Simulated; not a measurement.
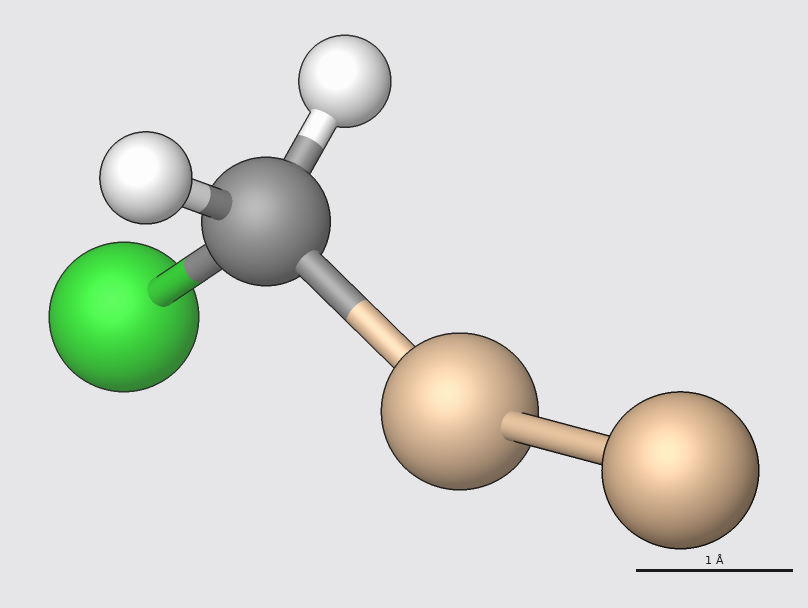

Ball-and-stick drawing of a structure. Colours: silicon light orange, carbon grey, chlorine green, hydrogen white.

The species has charge −1 and is a spin singlet. Computed geometry: PBE0-D4/def2-TZVPD optimisation. No frequency run is at hand to confirm it as a minimum.

Description:

The species is CH₂ClSi₂⁻. The point group is Cs. Coordination: 1 C tetrahedral; 1 Si bent.

A run of the PBE0-D4/def2-TZVPD calculation behind this (6 atoms in its input) needed 58 s on 2 threads of Arm Neoverse V2. The host was shared with other jobs. The program was a development build.
